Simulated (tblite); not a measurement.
Geometry relaxation, with input and output: C₄H₉BCl₂Si

- system: C₄H₉BCl₂Si
- method: GFN2-xTB geometry optimisation, gas phase (tblite 0.8.0)

It belongs to a series of runs on one base structure; here: H on C replaced by BCl2.

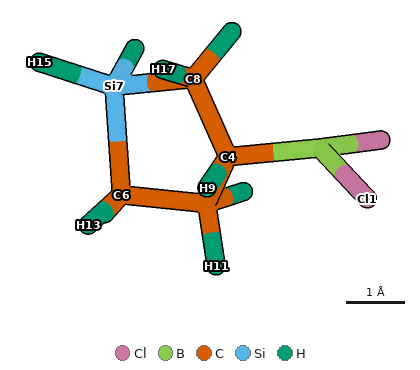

Fig. 1: The starting structure (stick view, seen at a tilt; atoms are numbered from 1 in the order of the input). Bond lengths as drawn: B–C 1.59 Å, B–Cl 1.86 Å, C–C 1.47 to 1.51 Å, C–H 1.08 to 1.12 Å, C–Si 1.88 Å and H–Si 1.46 Å.

**Input file**
```
{"job": {"kind": "relax", "xc": "GFN2-xTB", "basis": "xTB"}, "charge": 0, "multiplicity": 1}
Cl     3.637500     0.999600     0.143600
B      2.179300     0.065600    -0.547700
Cl     2.562000    -1.674200    -1.083200
C      0.759500     0.472000     0.051200
C      0.210300    -0.671600     0.849200
C     -1.257900    -0.456500     1.111400
Si    -1.778000     0.053400    -0.623800
C     -0.129100     0.844800    -1.064600
H      0.881800     1.340100     0.725600
H      0.418800    -1.673600     0.411300
H      0.708600    -0.675100     1.841500
H     -1.790400    -1.361600     1.440100
H     -1.366800     0.387100     1.828100
H     -2.057800    -1.134900    -1.432500
H     -2.853900     1.044300    -0.612100
H      0.172800     0.504900    -2.049400
H     -0.303900     1.947700    -0.998600
```

The first line tells a small driver script what to run in tblite; the rest is the geometry in Å.

Command:
```bash
OMP_NUM_THREADS=1 python <driver script> task.json out
```

**The program's output**
```
step      E/eV     max force
  0    -686.80051    2.695
  1    -687.21457    2.125
  2    -687.48329    1.010
  3    -687.56750    0.788
  4    -687.61933    0.679
  5    -687.65530    0.405
  6    -687.66873    0.328
  7    -687.68162    0.330
  8    -687.69076    0.359
  9    -687.70184    0.282
 10    -687.71119    0.279
 11    -687.71949    0.249
 12    -687.72656    0.233
 13    -687.73280    0.206
 14    -687.73796    0.213
 15    -687.74232    0.143
 16    -687.74666    0.155
 17    -687.75158    0.174
 18    -687.75674    0.214
 19    -687.76181    0.170
 20    -687.76645    0.154
 21    -687.77006    0.131
 22    -687.77272    0.118
 23    -687.77498    0.111
 24    -687.77737    0.129
 25    -687.78006    0.156
 26    -687.78232    0.117
 27    -687.78369    0.075
 28    -687.78459    0.080
 29    -687.78547    0.094
 30    -687.78648    0.105
 31    -687.78754    0.091
 32    -687.78854    0.084
 33    -687.78946    0.095
 34    -687.79034    0.086
 35    -687.79115    0.069
 36    -687.79201    0.071
 37    -687.79327    0.097
 38    -687.79548    0.155
 39    -687.79894    0.179
 40    -687.80274    0.173
 41    -687.80551    0.134
 42    -687.80770    0.119
 43    -687.80995    0.132
 44    -687.81241    0.137
 45    -687.81447    0.084
 46    -687.81600    0.089
 47    -687.81761    0.094
 48    -687.81995    0.158
 49    -687.82253    0.203
 50    -687.82539    0.164
 51    -687.82760    0.124
 52    -687.82987    0.085
 53    -687.83114    0.104
 54    -687.83332    0.095
 55    -687.83445    0.088
 56    -687.83542    0.095
 57    -687.83639    0.087
 58    -687.83748    0.072
 59    -687.83838    0.068
 60    -687.83899    0.044
 61    -687.83937    0.039
 62    -687.83960    0.035
 63    -687.83981    0.028
 64    -687.84004    0.035
 65    -687.84022    0.031
 66    -687.84036    0.025
 67    -687.84044    0.022
 68    -687.84053    0.022
 69    -687.84064    0.030
 70    -687.84075    0.031
 71    -687.84085    0.024
 72    -687.84095    0.023
 73    -687.84108    0.026
 74    -687.84123    0.034
 75    -687.84139    0.033
 76    -687.84153    0.030
 77    -687.84170    0.030
 78    -687.84188    0.030
 79    -687.84205    0.023
 80    -687.84217    0.024
 81    -687.84227    0.028
 82    -687.84239    0.028
 83    -687.84251    0.025
 84    -687.84261    0.023
 85    -687.84267    0.014
 86    -687.84271    0.013
 87    -687.84275    0.014
 88    -687.84280    0.021
 89    -687.84286    0.023
 90    -687.84292    0.017
 91    -687.84296    0.014
 92    -687.84300    0.015
 93    -687.84305    0.021
 94    -687.84310    0.024
 95    -687.84316    0.018
 96    -687.84320    0.013
 97    -687.84322    0.008
```

**Trajectory as extended XYZ (Å, eV, eV/Å), 13 of the 98 frames kept, from step=0 to step=97**
```
17
Properties=species:S:1:pos:R:3:forces:R:3 step=0 energy=-686.80051
Cl    3.6375    0.9996    0.1436   -1.2020  -0.8500  -1.0660
B     2.1793    0.0656   -0.5477    1.9680  -0.9690   1.5660
Cl    2.5620   -1.6742   -1.0832   -0.3670   1.9930   0.1670
C     0.7595    0.4720    0.0512    2.4880  -0.0020   0.1520
C     0.2103   -0.6716    0.8492    0.5110  -1.4820   2.0090
C    -1.2579   -0.4565    1.1114   -0.7380   0.3140  -0.1660
Si   -1.7780    0.0534   -0.6238   -1.1290  -0.0840  -0.2230
C    -0.1291    0.8448   -1.0646   -2.1130   1.4320  -0.8610
H     0.8818    1.3401    0.7256   -0.0890  -0.3240  -0.1840
H     0.4188   -1.6736    0.4113   -0.3020   0.7390  -0.0010
H     0.7086   -0.6751    1.8415    0.1540  -0.2040  -0.3900
H    -1.7904   -1.3616    1.4401    0.4100   0.5090   0.2750
H    -1.3668    0.3871    1.8281   -0.1690  -0.7800  -0.2750
H    -2.0578   -1.1349   -1.4325   -0.0720   0.0490  -0.0460
H    -2.8539    1.0443   -0.6121   -0.1110  -0.0470  -0.1040
H     0.1728    0.5049   -2.0494    0.3100   0.4380  -0.0220
H    -0.3039    1.9477   -0.9986    0.4520  -0.7330  -0.8340
17
Properties=species:S:1:pos:R:3:forces:R:3 step=8 energy=-687.69076
Cl    3.6469    0.9676    0.0390   -0.0640  -0.0730  -0.0740
B     2.2711    0.0003   -0.3622    0.2860   0.0610  -0.2090
Cl    2.5596   -1.5188   -1.1276   -0.0110   0.1610  -0.0310
C     0.8141    0.4497    0.0664    0.0470   0.0120   0.0200
C     0.2206   -0.6953    0.9216   -0.0750   0.1130  -0.0950
C    -1.2708   -0.4541    1.1011   -0.0910   0.0100   0.0010
Si   -1.8452    0.0563   -0.6387   -0.0190  -0.0300   0.0510
C    -0.1682    0.8502   -1.0727    0.0890  -0.1250   0.0410
H     0.8976    1.3235    0.7144   -0.0780   0.0860   0.1340
H     0.3791   -1.6458    0.4130   -0.0520  -0.0430  -0.0160
H     0.7510   -0.7304    1.8733   -0.0310  -0.0790   0.0890
H    -1.7567   -1.3400    1.4984   -0.0330  -0.0520   0.0370
H    -1.4210    0.3461    1.8232   -0.0640   0.0600   0.0270
H    -2.0994   -1.1383   -1.4595   -0.0830   0.1510   0.0300
H    -2.9285    1.0499   -0.6349    0.0310  -0.1540  -0.0430
H     0.1931    0.5582   -2.0557    0.0840  -0.1840   0.0240
H    -0.2503    1.9331   -1.1090    0.0650   0.0850   0.0150
17
Properties=species:S:1:pos:R:3:forces:R:3 step=16 energy=-687.74666
Cl    3.6957    0.9876   -0.0204   -0.1040   0.0720  -0.0060
B     2.2948    0.0493   -0.3776    0.1040  -0.0470   0.0050
Cl    2.5607   -1.4324   -1.2133   -0.0650   0.0280  -0.0720
C     0.8342    0.4538    0.1077   -0.0620   0.0010   0.0830
C     0.2116   -0.6912    0.9390   -0.0820  -0.0090  -0.0250
C    -1.2821   -0.4453    1.1173   -0.1080   0.0210  -0.0320
Si   -1.8311    0.0626   -0.6278   -0.1010  -0.0140  -0.0320
C    -0.1307    0.8223   -1.0545    0.0180  -0.0870   0.0040
H     0.8774    1.3258    0.7613    0.0270   0.1080   0.1080
H     0.3329   -1.6289    0.3987    0.0840  -0.0930  -0.0100
H     0.7193   -0.7806    1.8990    0.0760  -0.0120   0.0410
H    -1.7625   -1.3333    1.5196   -0.0340  -0.0460  -0.0500
H    -1.4693    0.3539    1.8330    0.0960   0.0740   0.0330
H    -2.1654   -1.0863   -1.4751    0.0600  -0.0240   0.0050
H    -2.9564    0.9975   -0.6641    0.0460   0.0840   0.0320
H     0.2444    0.4525   -2.0060    0.0120  -0.0760  -0.0340
H    -0.1806    1.9049   -1.1468    0.0330   0.0200  -0.0490
17
Properties=species:S:1:pos:R:3:forces:R:3 step=24 energy=-687.77737
Cl    3.6588    1.0619   -0.0606    0.0130   0.0280   0.0130
B     2.2857    0.0771   -0.3680    0.0470   0.0270  -0.0500
Cl    2.5148   -1.3440   -1.3162    0.0220   0.0170   0.0140
C     0.8342    0.4517    0.1577   -0.0980  -0.0630   0.0020
C     0.2005   -0.7065    0.9545   -0.0430  -0.0650   0.0220
C    -1.2933   -0.4437    1.1193   -0.0480   0.0140  -0.0440
Si   -1.8313    0.0772   -0.6267   -0.0320   0.0040  -0.0090
C    -0.1009    0.7807   -1.0394   -0.0360  -0.0200  -0.0340
H     0.8630    1.3237    0.8186   -0.0450   0.0080  -0.0280
H     0.3398   -1.6346    0.4026   -0.0010  -0.0920  -0.0610
H     0.6990   -0.8194    1.9157    0.0500   0.0150   0.1180
H    -1.8066   -1.3233    1.5026    0.0510   0.0220   0.0370
H    -1.4437    0.3645    1.8355   -0.0400  -0.0230   0.0220
H    -2.1622   -1.0738   -1.4817    0.0310   0.0680   0.0610
H    -2.9356    1.0428   -0.6608    0.1060   0.0110   0.0110
H     0.2803    0.3248   -1.9517   -0.0050  -0.0080  -0.0340
H    -0.1094    1.8532   -1.2113    0.0270   0.0580  -0.0410
17
Properties=species:S:1:pos:R:3:forces:R:3 step=32 energy=-687.78854
Cl    3.6387    1.1085   -0.0669    0.0030   0.0360   0.0120
B     2.2824    0.1006   -0.3727    0.0180  -0.0210   0.0160
Cl    2.5270   -1.3020   -1.3434    0.0460  -0.0080   0.0100
C     0.8236    0.4329    0.1603   -0.0330   0.0020  -0.0020
C     0.1945   -0.7287    0.9595   -0.0330   0.0290   0.0020
C    -1.2992   -0.4503    1.1268   -0.0160  -0.0010  -0.0480
Si   -1.8275    0.0906   -0.6181   -0.0180   0.0070   0.0020
C    -0.0919    0.7622   -1.0517   -0.0430  -0.0340  -0.0140
H     0.8174    1.3072    0.8178    0.0310   0.0100   0.0080
H     0.3320   -1.6635    0.4102   -0.0160   0.0430   0.0280
H     0.6899   -0.8284    1.9281    0.0260  -0.0180  -0.0300
H    -1.8127   -1.3276    1.5156    0.0100   0.0240  -0.0200
H    -1.4504    0.3567    1.8470    0.0330  -0.0550  -0.0180
H    -2.1574   -1.0603   -1.4697   -0.0380   0.0640   0.0390
H    -2.8853    1.1043   -0.6491    0.0390  -0.0230   0.0060
H     0.2788    0.2768   -1.9540   -0.0010  -0.0130   0.0020
H    -0.0667    1.8331   -1.2496   -0.0090  -0.0420   0.0080
17
Properties=species:S:1:pos:R:3:forces:R:3 step=40 energy=-687.80274
Cl    3.5753    1.2462   -0.0476    0.0150   0.0230   0.0320
B     2.3023    0.1313   -0.3543   -0.0030   0.0260  -0.0180
Cl    2.6675   -1.2344   -1.3365   -0.0220  -0.0370   0.0550
C     0.8182    0.4016    0.1520    0.0720  -0.0240   0.0180
C     0.1854   -0.7507    0.9555    0.0310  -0.0700   0.0330
C    -1.3084   -0.4621    1.1294    0.1070  -0.0120   0.0690
Si   -1.8383    0.1325   -0.5955    0.0030   0.0010   0.0240
C    -0.0778    0.6859   -1.0779   -0.1170   0.0910  -0.0730
H     0.7861    1.2905    0.7938   -0.0230  -0.0520  -0.0250
H     0.2936   -1.6897    0.4057    0.1090   0.0690   0.0290
H     0.7014   -0.8499    1.9179   -0.1170  -0.0580  -0.1130
H    -1.8298   -1.3494    1.4866    0.0230   0.0600  -0.0090
H    -1.4406    0.3159    1.8819   -0.0450  -0.0020  -0.0100
H    -2.2907   -0.9790   -1.4317   -0.0580  -0.0210  -0.0380
H    -2.7911    1.2398   -0.6093   -0.0540   0.0200   0.0340
H     0.2662    0.1381   -1.9564    0.0240   0.0240   0.0800
H    -0.0264    1.7455   -1.3234    0.0530  -0.0360  -0.0870
17
Properties=species:S:1:pos:R:3:forces:R:3 step=48 energy=-687.81995
Cl    3.5085    1.3761   -0.0080    0.0290  -0.0310  -0.0270
B     2.3215    0.1737   -0.3435   -0.0560   0.0110   0.0670
Cl    2.7967   -1.1967   -1.2687   -0.0330   0.0180   0.0530
C     0.8149    0.3831    0.1322    0.0540  -0.0290   0.0840
C     0.1902   -0.7753    0.9331    0.0250  -0.0760   0.0560
C    -1.3023   -0.4719    1.1217    0.1210  -0.0780   0.0660
Si   -1.8594    0.1802   -0.5752    0.0880   0.0130   0.0310
C    -0.0791    0.6272   -1.1068   -0.0510   0.0520  -0.0830
H     0.7508    1.2718    0.7696   -0.0540   0.0180  -0.0190
H     0.3178   -1.7113    0.3815   -0.0600   0.0840  -0.0250
H     0.6949   -0.8989    1.8978   -0.0350   0.0680  -0.0990
H    -1.8321   -1.3611    1.4577    0.0050  -0.0080  -0.0120
H    -1.4258    0.2783    1.9057    0.0190  -0.0080  -0.0730
H    -2.4528   -0.8781   -1.3944    0.0020   0.0040  -0.0440
H    -2.7259    1.3566   -0.5347   -0.0460   0.0270   0.0410
H     0.2484    0.0009   -1.9351   -0.0130  -0.0650  -0.0080
H     0.0266    1.6574   -1.4428    0.0090  -0.0010  -0.0100
17
Properties=species:S:1:pos:R:3:forces:R:3 step=57 energy=-687.83639
Cl    3.4872    1.4399    0.0207    0.0040  -0.0200  -0.0130
B     2.3269    0.2089   -0.2998   -0.0480   0.0160  -0.0120
Cl    2.8539   -1.2016   -1.1314   -0.0110   0.0140   0.0220
C     0.8006    0.3921    0.1126    0.0270  -0.0040   0.0400
C     0.2035   -0.7879    0.8989    0.0040  -0.0200   0.0330
C    -1.2844   -0.4991    1.1081    0.0410   0.0060   0.0200
Si   -1.8681    0.2187   -0.5539    0.0440   0.0020  -0.0230
C    -0.0861    0.5908   -1.1393   -0.0170   0.0160  -0.0500
H     0.6770    1.2824    0.7389    0.0210   0.0170   0.0010
H     0.3295   -1.7079    0.3232    0.0000   0.0410   0.0240
H     0.7211   -0.9097    1.8545   -0.0150  -0.0310  -0.0520
H    -1.8126   -1.3931    1.4344    0.0150   0.0410   0.0050
H    -1.3886    0.2492    1.8947   -0.0490  -0.0540   0.0470
H    -2.5477   -0.7712   -1.3897    0.0090  -0.0160  -0.0470
H    -2.6926    1.4201   -0.4191    0.0050   0.0340   0.0170
H     0.2107   -0.1104   -1.9190    0.0130  -0.0190   0.0000
H     0.0628    1.5908   -1.5437   -0.0410  -0.0220  -0.0120
17
Properties=species:S:1:pos:R:3:forces:R:3 step=65 energy=-687.84022
Cl    3.4819    1.4550    0.0170    0.0050   0.0110  -0.0080
B     2.3217    0.2230   -0.2941    0.0030  -0.0070  -0.0030
Cl    2.8576   -1.1979   -1.1010   -0.0070  -0.0080  -0.0010
C     0.7957    0.4003    0.1118    0.0230  -0.0110   0.0140
C     0.2050   -0.7853    0.8957   -0.0040  -0.0010   0.0160
C    -1.2823   -0.5011    1.1127    0.0010  -0.0130  -0.0030
Si   -1.8661    0.2265   -0.5475    0.0050   0.0000  -0.0110
C    -0.0867    0.5748   -1.1478   -0.0080   0.0150  -0.0150
H     0.6635    1.2943    0.7319    0.0000  -0.0090  -0.0140
H     0.3266   -1.6988    0.3095    0.0010   0.0300   0.0090
H     0.7307   -0.9235    1.8435   -0.0150   0.0110  -0.0080
H    -1.8082   -1.4009    1.4237    0.0050  -0.0110   0.0020
H    -1.3977    0.2281    1.9161   -0.0070  -0.0230  -0.0060
H    -2.5533   -0.7421   -1.4054    0.0000   0.0070   0.0090
H    -2.6649    1.4436   -0.3876    0.0020   0.0070  -0.0050
H     0.2111   -0.1469   -1.9094   -0.0040  -0.0010   0.0230
H     0.0583    1.5632   -1.5789    0.0000   0.0040   0.0010
17
Properties=species:S:1:pos:R:3:forces:R:3 step=73 energy=-687.84108
Cl    3.4775    1.4657    0.0025    0.0090  -0.0020  -0.0100
B     2.3221    0.2253   -0.2931   -0.0110   0.0020  -0.0110
Cl    2.8556   -1.1990   -1.0971   -0.0020   0.0060   0.0120
C     0.7964    0.4039    0.1150    0.0110  -0.0070   0.0130
C     0.2040   -0.7815    0.8972    0.0080  -0.0040   0.0170
C    -1.2860   -0.5084    1.1108    0.0170  -0.0050  -0.0010
Si   -1.8648    0.2330   -0.5458   -0.0140  -0.0090   0.0100
C    -0.0842    0.5716   -1.1461   -0.0190  -0.0010  -0.0160
H     0.6636    1.3008    0.7299   -0.0020  -0.0070   0.0050
H     0.3325   -1.6914    0.3073    0.0000   0.0080   0.0250
H     0.7243   -0.9191    1.8473    0.0060   0.0020  -0.0040
H    -1.8032   -1.4167    1.4139   -0.0050   0.0090  -0.0220
H    -1.4089    0.2104    1.9224   -0.0080  -0.0120  -0.0120
H    -2.5597   -0.7290   -1.4047   -0.0020   0.0100   0.0030
H    -2.6505    1.4581   -0.3830   -0.0020   0.0040  -0.0010
H     0.2089   -0.1642   -1.8950    0.0090  -0.0030  -0.0130
H     0.0655    1.5526   -1.5915    0.0060   0.0080   0.0050
17
Properties=species:S:1:pos:R:3:forces:R:3 step=81 energy=-687.84227
Cl    3.4802    1.4717   -0.0298   -0.0090   0.0090  -0.0090
B     2.3201    0.2286   -0.2965    0.0060  -0.0060   0.0110
Cl    2.8523   -1.2115   -1.0707    0.0030  -0.0120  -0.0080
C     0.7960    0.4084    0.1161    0.0120   0.0000   0.0100
C     0.2086   -0.7751    0.9048    0.0040  -0.0070  -0.0050
C    -1.2874   -0.5215    1.1044    0.0130   0.0010  -0.0040
Si   -1.8656    0.2425   -0.5427   -0.0020   0.0000   0.0070
C    -0.0846    0.5698   -1.1466   -0.0040   0.0000  -0.0050
H     0.6633    1.3074    0.7273   -0.0080   0.0050   0.0020
H     0.3518   -1.6880    0.3240   -0.0040  -0.0100   0.0040
H     0.7270   -0.9015    1.8579   -0.0210   0.0180  -0.0040
H    -1.7969   -1.4436    1.3774   -0.0060   0.0200   0.0050
H    -1.4332    0.1787    1.9278    0.0030  -0.0180   0.0030
H    -2.5782   -0.7056   -1.4015   -0.0010   0.0070  -0.0100
H    -2.6362    1.4777   -0.3739    0.0060  -0.0130   0.0090
H     0.2044   -0.1734   -1.8901    0.0130   0.0060  -0.0060
H     0.0715    1.5474   -1.5978   -0.0050   0.0000  -0.0010
17
Properties=species:S:1:pos:R:3:forces:R:3 step=89 energy=-687.84286
Cl    3.4745    1.4830   -0.0550   -0.0110   0.0010  -0.0070
B     2.3204    0.2287   -0.2965    0.0010   0.0100   0.0040
Cl    2.8557   -1.2181   -1.0561    0.0040  -0.0100  -0.0020
C     0.7963    0.4083    0.1166    0.0030  -0.0050   0.0050
C     0.2097   -0.7742    0.9079    0.0020  -0.0010   0.0040
C    -1.2885   -0.5292    1.1002    0.0000  -0.0010  -0.0010
Si   -1.8635    0.2470   -0.5415   -0.0040   0.0220   0.0040
C    -0.0819    0.5660   -1.1488   -0.0050   0.0010   0.0060
H     0.6600    1.3093    0.7247    0.0020  -0.0060  -0.0020
H     0.3623   -1.6915    0.3364    0.0000   0.0030   0.0030
H     0.7206   -0.8868    1.8662    0.0040  -0.0050   0.0010
H    -1.7976   -1.4550    1.3596    0.0000  -0.0050   0.0040
H    -1.4422    0.1574    1.9331   -0.0030   0.0100  -0.0070
H    -2.5920   -0.6829   -1.4053   -0.0010  -0.0110  -0.0180
H    -2.6240    1.4865   -0.3586    0.0090  -0.0050   0.0060
H     0.2093   -0.1787   -1.8899   -0.0030  -0.0010  -0.0020
H     0.0738    1.5422   -1.6030    0.0020   0.0020   0.0030
17
Properties=species:S:1:pos:R:3:forces:R:3 step=97 energy=-687.84322
Cl    3.4664    1.4907   -0.0812    0.0000   0.0010  -0.0080
B     2.3189    0.2269   -0.2999    0.0000   0.0020   0.0030
Cl    2.8544   -1.2246   -1.0526    0.0020   0.0030   0.0070
C     0.7972    0.4061    0.1208   -0.0020  -0.0010   0.0000
C     0.2093   -0.7742    0.9139   -0.0020  -0.0020  -0.0060
C    -1.2906   -0.5334    1.0977   -0.0020   0.0020   0.0010
Si   -1.8625    0.2465   -0.5435    0.0010   0.0060   0.0000
C    -0.0797    0.5665   -1.1457   -0.0010   0.0000   0.0040
H     0.6626    1.3084    0.7271    0.0030  -0.0040   0.0040
H     0.3671   -1.6931    0.3468    0.0000  -0.0070  -0.0030
H     0.7161   -0.8824    1.8750    0.0000   0.0000  -0.0060
H    -1.7979   -1.4603    1.3569   -0.0020  -0.0020  -0.0010
H    -1.4510    0.1550    1.9278    0.0020   0.0040   0.0060
H    -2.5883   -0.6743   -1.4207    0.0040   0.0010   0.0030
H    -2.6185    1.4864   -0.3467    0.0000  -0.0030  -0.0060
H     0.2118   -0.1763   -1.8889   -0.0020   0.0020   0.0020
H     0.0779    1.5441   -1.5966   -0.0010  -0.0010   0.0000
```

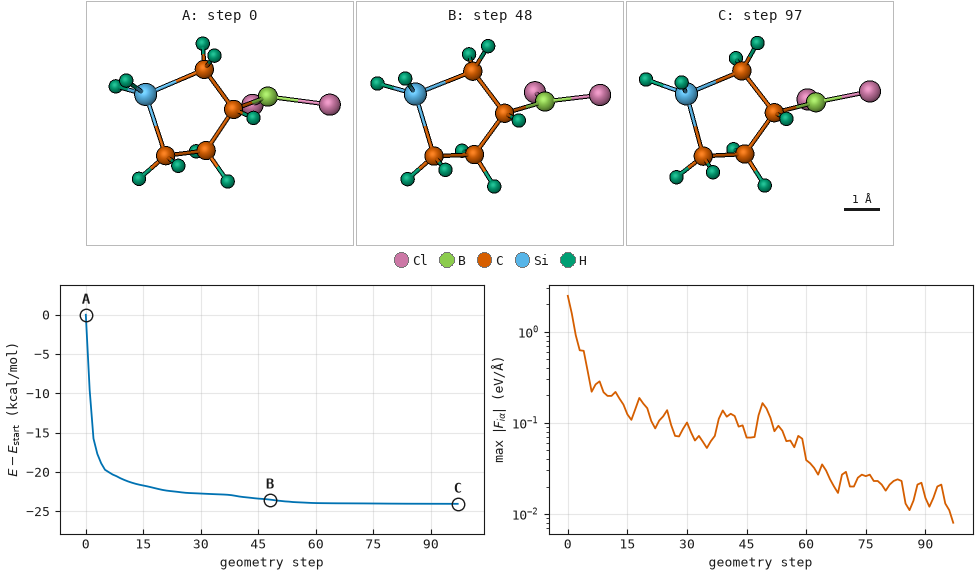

Fig. 2: Frames of the relaxation (ball-and-stick view, seen at a tilt) above the curves, on which the letters mark them (steps are counted from 0).

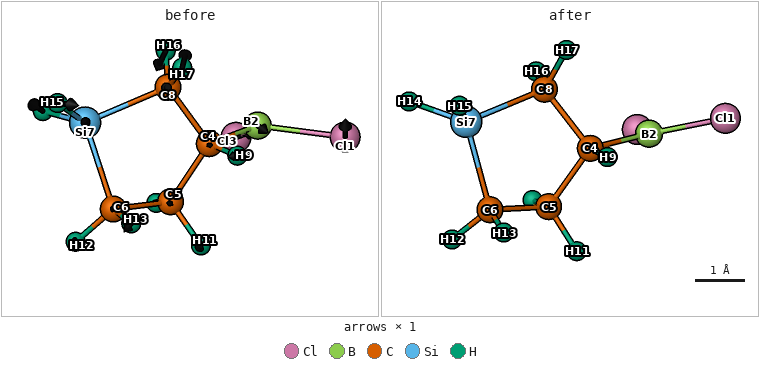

Fig. 3: Before (left) and after (right) the relaxation, at one scale (ball-and-stick view, seen at a tilt). The black arrows give the displacements, at true length. The atom that moves furthest after the best rigid fit is H17 (0.81 Å). Largest moves by element: H 0.81 Å, Cl 0.54 Å, B 0.33 Å, C 0.29 Å, Si 0.24 Å. Among the contacts that change: B2–Cl3 1.860 → 1.721 Å, C4–C8 1.474 → 1.549 Å, C4–C5 1.499 → 1.539 Å, C8–H17 1.119 → 1.088 Å. Among the angles that change: Si7–C8–H17 105.3° → 114.6°, H16–C8–H17 114.0° → 106.9°, C4–C8–H16 116.1° → 109.6°. Over 97 geometry steps the energy falls by 24.0 kcal/mol. Largest force component: 2.5 eV/Å at the start, 0.008 eV/Å at the end. (Atoms are counted from 1 in the order of the input.)

**Results in brief**

- outcome: converged
- total energy: −687.8432 eV
- hardware: 1 CPU thread, shared host
- wall time: 1.5 s
- peak memory: 0.18 GiB

Hardware used: one thread of Arm Neoverse N1. The machine was shared with other jobs.
